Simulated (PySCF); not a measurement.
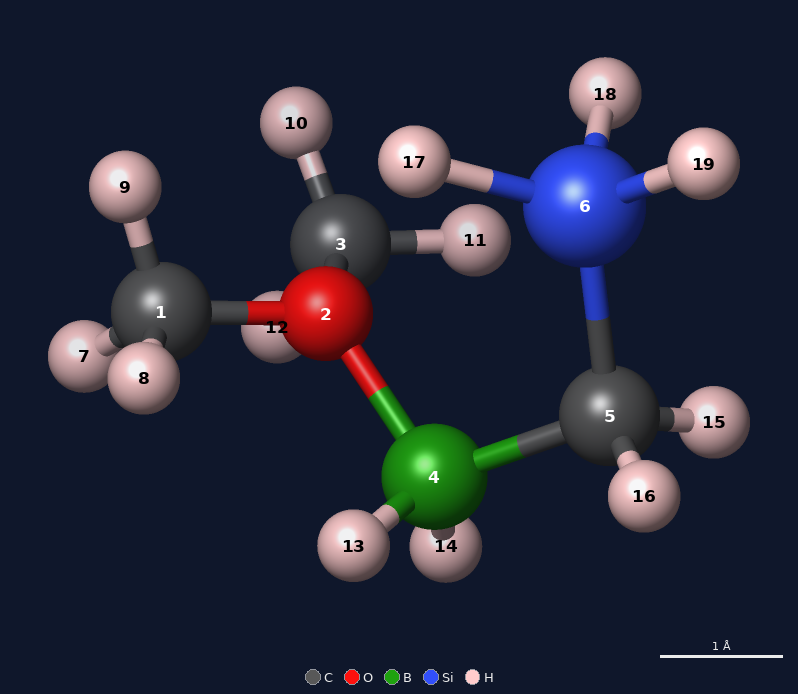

The atoms are numbered. Geometry: a frame of a GFN2-xTB molecular-dynamics simulation, not a minimum.

Question: What is the geometry at B4?

Answer: B4 has 4 neighbours (O2 at 1.64, C5 at 1.67, H13 at 1.18, H14 at 1.20 Å); the arrangement is tetrahedral.

Question: How are the neighbours of atom 1 arranged?

Answer: C1 has 4 neighbours (O2 at 1.41, H7 at 1.09, H8 at 1.09, H9 at 1.11 Å); the arrangement is tetrahedral.

Question: What is the geometry at C3?

Answer: C3 has 4 neighbours (O2 at 1.42, H10 at 1.08, H11 at 1.14, H12 at 1.11 Å); the arrangement is tetrahedral.

Question: How are the neighbours of atom 5 arranged?

Answer: C5 has 4 neighbours (B4 at 1.67, Si6 at 1.86, H15 at 1.11, H16 at 1.09 Å); the arrangement is tetrahedral.

Question: What is the dihedral angle C3–O2–B4–C5?

Answer: 92° in size, that is about perpendicular.

Timing: the PBE0/pcSseg-1 NMR shielding run behind this (19 atoms in its input) needed 84 s on one thread (processor not recorded).
